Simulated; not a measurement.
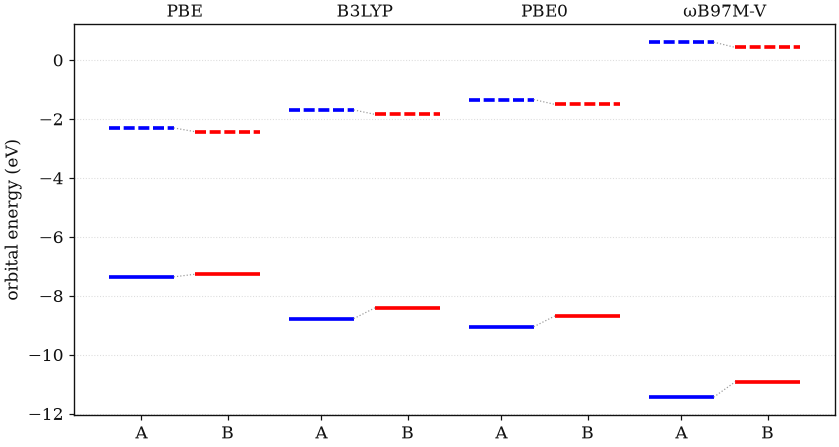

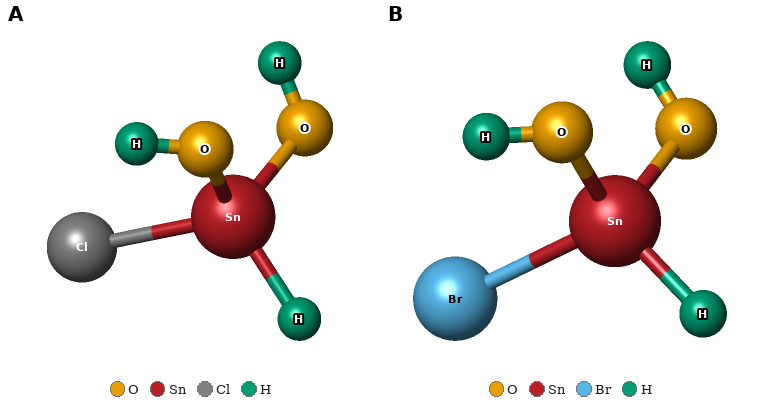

One change: A, SnH₃O₂Cl (SMILES [OH][SnH]([OH])[Cl]), becomes B, SnH₃O₂Br (SMILES [OH][SnH]([OH])[Br]). Cl on Sn is replaced by Br. HOMO (solid) and LUMO (dashed) computed in def2-TZVPP at PBE0-D4/def2-TZVP geometries, both minima by their frequencies, gas phase. Empty levels above zero depend strongly on the basis.

What does the change do to HOMO and LUMO?

PBE: the HOMO rises by 0.09 eV, the LUMO falls by 0.13 eV, and the separation goes from 5.05 to 4.83 eV. B3LYP: the HOMO rises by 0.37 eV, the LUMO falls by 0.15 eV, and the separation goes from 7.08 to 6.56 eV. PBE0: the HOMO rises by 0.37 eV, the LUMO falls by 0.17 eV, and the separation goes from 7.71 to 7.17 eV. ωB97M-V: the HOMO rises by 0.52 eV, the LUMO falls by 0.18 eV, and the separation goes from 12.05 to 11.35 eV.

Do the functionals agree on the effect?

They agree on the direction for both levels; the HOMO shift lies between 0.09 and 0.52 eV and the LUMO shift between −0.18 and −0.13 eV, while the separations themselves differ by up to 7.0 eV between functionals.

Known limits of this run: core potentials past krypton; spin-orbit coupling is left out, and with Sn it can shift these values.
